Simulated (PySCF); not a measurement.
# Geometry relaxation, with input and output: CH$_{3}$B

CH$_{3}$B, computed with RKS PBE0-D4/def2-TZVP, density fitting (PySCF 2.14.0).

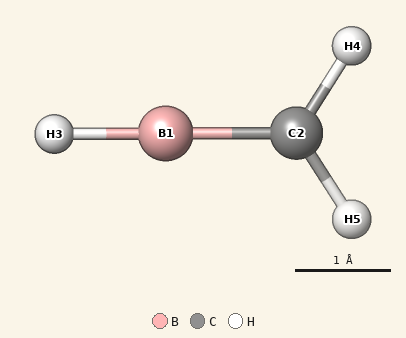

The input geometry (ball-and-stick view, seen on its broad side; atoms are numbered from 1 in the order of the input). Bond lengths as drawn: B–C 1.38 Å, B–H 1.17 Å and C–H 1.09 Å.

Summary

```json
{"quantity": "outcome", "value": "converged"}
{"quantity": "total energy", "value": "−1758.2270 eV"}
{"quantity": "largest force (length of the vector) at the end", "value": "0.001 eV/Å"}
{"quantity": "hardware", "value": "4 threads of Oxide Virtual Turin-like, 27 GiB of memory available, shared host"}
{"quantity": "wall time", "value": "5.4 s (CPU time 18 s)"}
{"quantity": "peak memory", "value": "0.78 GiB"}
```

The input
```python
import json, numpy as np
from pyscf import gto, scf, dft, mp, cc
EV, BOHR = 27.211386245988, 0.529177210903
mol = gto.M(atom="""
B -0.639223 -0.510364 0.993094
C -0.808637 -0.172125 -0.331669
H -0.466465 -0.787900 2.120770
H -1.202882 0.792204 -0.640992
H -0.633620 -0.876445 -1.140487
""", basis="def2-tzvp", charge=0, spin=0, max_memory=7225, verbose=0)
def mean_field(mol, dm=None):
    mf = dft.RKS(mol, xc="pbe0").density_fit()
    mf.conv_tol = 1e-9; mf.grids.level = 4
    mf.kernel(dm0=dm)
    if not mf.converged: mf = mf.newton().run(mf.mo_coeff, mf.mo_occ)
    assert mf.converged
    return mf
def d4(mol):
    from pyscf.dispersion.dftd4 import DFTD4Dispersion
    real = gto.M(atom=[(mol.atom_pure_symbol(i), mol.atom_coord(i)) for i in range(5)], unit='B', charge=mol.charge, spin=None, basis='def2-svp', verbose=0)
    r = DFTD4Dispersion(real, xc="pbe0", atm=True).get_dispersion(grad=True); return r["energy"], r["gradient"]
def energy_and_gradient(mol, dm=None):
    mf = mean_field(mol, dm); e, g = d4(mol)
    return mf, (mf.e_tot + e) * EV, (mf.nuc_grad_method().kernel()[:5] + g) * EV / BOHR
out = {}
# rational-function steps on a BFGS-updated Hessian; the first Hessian (eV/A^2) comes from GFN2-xTB
H = np.load("h0.npy"); x = mol.atom_coords(unit="A").ravel(); dm = old = None; trust = 0.2; steps = []
for it in range(90):
    mol.set_geom_(x.reshape(-1, 3), unit="A"); mf, e, g = energy_and_gradient(mol, dm); g = g.ravel(); dm = mf.make_rdm1()
    print(f"relax step {it + 1}: E = {e:.6f} eV, largest force component {abs(g).max():.4f} eV/A", flush=True); steps.append([e, x.reshape(-1, 3).tolist(), (-g).reshape(-1, 3).tolist()])
    if abs(g).max() < 0.008: out['converged'] = True; break
    if old is not None:
        s, z = x - old[0], g - old[1]
        if s @ z > 1e-8: H = H + np.outer(z, z) / (s @ z) - np.outer(H @ s, H @ s) / (s @ H @ s)
        trust = max(0.03, trust / 2) if e > old[2] + 1e-4 else min(0.35, trust * 1.3)
    w, V = np.linalg.eigh(H); w = np.maximum(abs(w), 0.08); f = V.T @ g; M = np.diag(np.append(w, 0.0)); M[-1, :-1] = M[:-1, -1] = f
    dx = V @ (-f / (w - np.linalg.eigvalsh(M)[0])); big = np.linalg.norm(dx.reshape(-1, 3), axis=1).max(); dx *= min(1, trust / big)
    old = (x, g, e); x = x + dx
out.update(energy=e, forces=steps[-1][2], positions=steps[-1][1], steps=steps)
out['s2'] = mf.spin_square()[0]; out['nelec'] = mol.nelec
print(f"Total energy {out['energy']:.6f} eV, <S^2> {out['s2']:.4f}")
json.dump(out, open("out.json", "w"), default=float)
```

Launch command:
```bash
OMP_NUM_THREADS=4 python run.py
```

Log
```
relax step 1: E = -1758.224374 eV, largest force component 0.2058 eV/A
relax step 2: E = -1758.226908 eV, largest force component 0.0248 eV/A
relax step 3: E = -1758.227040 eV, largest force component 0.0095 eV/A
relax step 4: E = -1758.227043 eV, largest force component 0.0010 eV/A
```

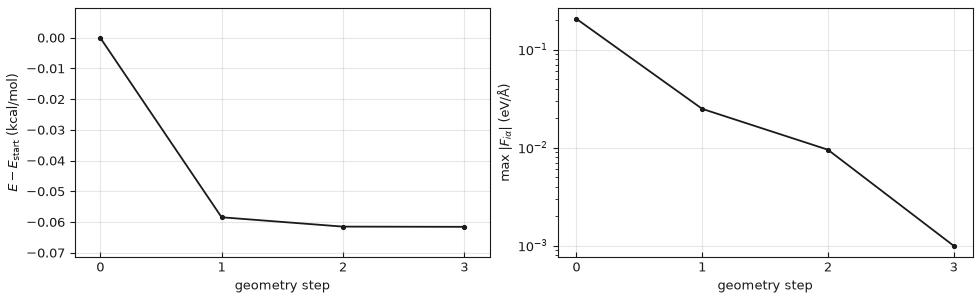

Progress of the relaxation, step by step (the first geometry is step 0 here and step 1 in the log).

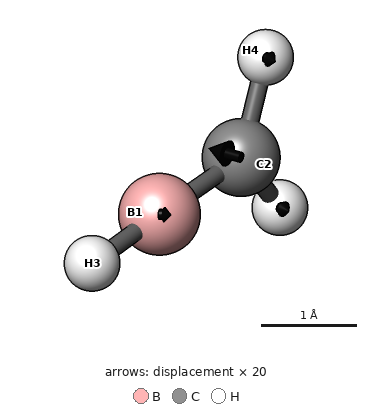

The starting structure with the displacements as black arrows, magnified 20 times (ball-and-stick view, seen at a tilt). The two geometries are laid on each other by the best rigid fit. The energy falls by 0.06 kcal/mol in 3 geometry steps. The largest force component goes from 0.21 to 0.001 eV/Å. C2 moves most after the best rigid fit: 0.021 Å. Largest moves by element: C 0.021 Å, H 0.007 Å, B 0.007 Å. (Atoms are counted from 1 in the order of the input.)

```
Total energy -1758.227043 eV, <S^2> 0.0000
```

Trajectory as extended XYZ (Å, eV, eV/Å), 4 frames, from step=1 to step=4
```
5
Properties=species:S:1:pos:R:3:forces:R:3 step=1 energy=-1758.22437
B    -0.6392   -0.5104    0.9931    0.0445   0.0781  -0.2058
C    -0.8086   -0.1721   -0.3317   -0.1327  -0.0913   0.1569
H    -0.4665   -0.7879    2.1208   -0.0118  -0.0144   0.0321
H    -1.2029    0.7922   -0.6410    0.0547   0.0001   0.0047
H    -0.6336   -0.8764   -1.1405    0.0454   0.0274   0.0121
5
Properties=species:S:1:pos:R:3:forces:R:3 step=2 energy=-1758.22691
B    -0.6296   -0.5061    0.9908   -0.0148   0.0002  -0.0209
C    -0.8243   -0.1778   -0.3299   -0.0183  -0.0130   0.0248
H    -0.4696   -0.7893    2.1206    0.0098   0.0070  -0.0110
H    -1.1980    0.7935   -0.6411    0.0129  -0.0010   0.0021
H    -0.6289   -0.8746   -1.1401    0.0103   0.0068   0.0050
5
Properties=species:S:1:pos:R:3:forces:R:3 step=3 energy=-1758.22704
B    -0.6335   -0.5075    0.9905   -0.0018  -0.0013   0.0045
C    -0.8272   -0.1789   -0.3295   -0.0034   0.0010  -0.0095
H    -0.4691   -0.7888    2.1196    0.0022  -0.0001   0.0016
H    -1.1949    0.7945   -0.6412    0.0021  -0.0015   0.0011
H    -0.6256   -0.8734   -1.1399    0.0009   0.0019   0.0022
5
Properties=species:S:1:pos:R:3:forces:R:3 step=4 energy=-1758.22704
B    -0.6338   -0.5074    0.9903    0.0003  -0.0009   0.0010
C    -0.8279   -0.1790   -0.3298   -0.0003   0.0007   0.0000
H    -0.4678   -0.7884    2.1194    0.0000   0.0003  -0.0001
H    -1.1948    0.7946   -0.6413   -0.0001   0.0003  -0.0003
H    -0.6259   -0.8735   -1.1400    0.0002  -0.0004  -0.0006
```
